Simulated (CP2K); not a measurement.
HfN

```cif
data_structure
_symmetry_space_group_name_H-M 'P 1'
_symmetry_Int_Tables_number 1
_cell_length_a 3.5297
_cell_length_b 3.5297
_cell_length_c 23.8000
_cell_angle_alpha 90.000
_cell_angle_beta 90.000
_cell_angle_gamma 120.000
_cell_volume 256.79
loop_
_atom_site_label
_atom_site_type_symbol
_atom_site_fract_x
_atom_site_fract_y
_atom_site_fract_z
_atom_site_occupancy
Hf1 Hf 0.00000 0.00000 0.29412 1
N1 N 0.33333 0.66667 0.29412 1
```

Method: CP2K 2026.2, Kohn-Sham DFT of a periodic cell, PBE, GTH-PBE with UZH-TZVP basis.

Core electrons are replaced by pseudopotentials, and the valence fields are smoothed inside the atomic spheres.

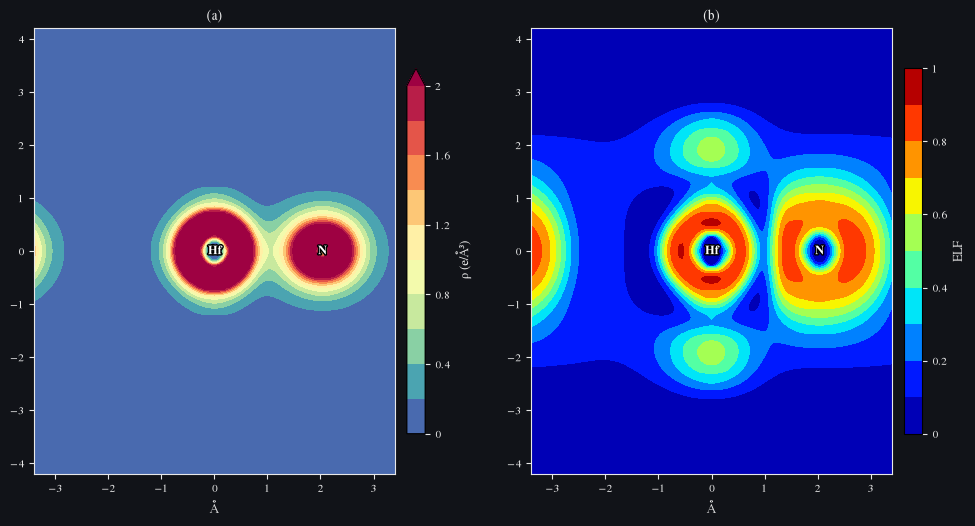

Figure 1. (a) valence electron density; (b) electron localisation function on the (110) plane of the calculation cell, a cut from vacuum to vacuum.

> Read the bonding off the picture.

The section cuts through Hf and N sites.
Hf–N (2.04 Å): the density is about 0.8 e/Å³ at the midpoint; the ELF peaks at about 0.85 in the valence shell of N, 0.6 Å from its nucleus, and drops to about 0.25 between the two atoms; no localised pair shows between them.
The density dies away to nearly zero in the vacuum.
The features right at Hf lie inside the core regions, where the map follows smoothed inner orbitals and isn't to be read closely.

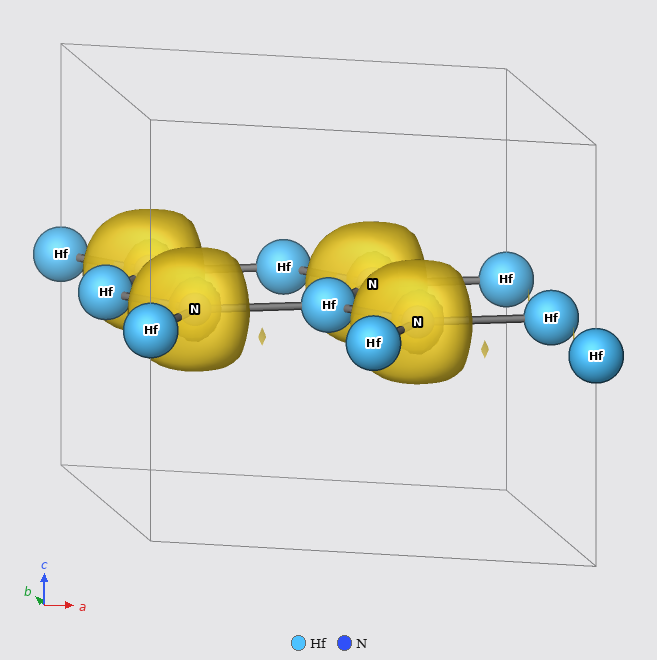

Figure 2. Isosurface of the electron localisation function at 0.7 (yellow), seen slightly off an axis. Core shells and regions of very low density are left out. Sticks mark near contacts.

> What do the ELF domains correspond to?

The surface consists of one region wrapped around N (its valence shell), counted in one cell of 2 atoms. Counts are for one cell; the picture repeats the cell along the surface.

Timing: the CP2K run behind this took 17 s of wall time on 2 threads of Arm Neoverse V2. Command: `OMP_NUM_THREADS=2 cp2k.psmp -i hfn_workfunction.inp -o hfn_workfunction.out`. The host was shared with other jobs, which can slow a run.
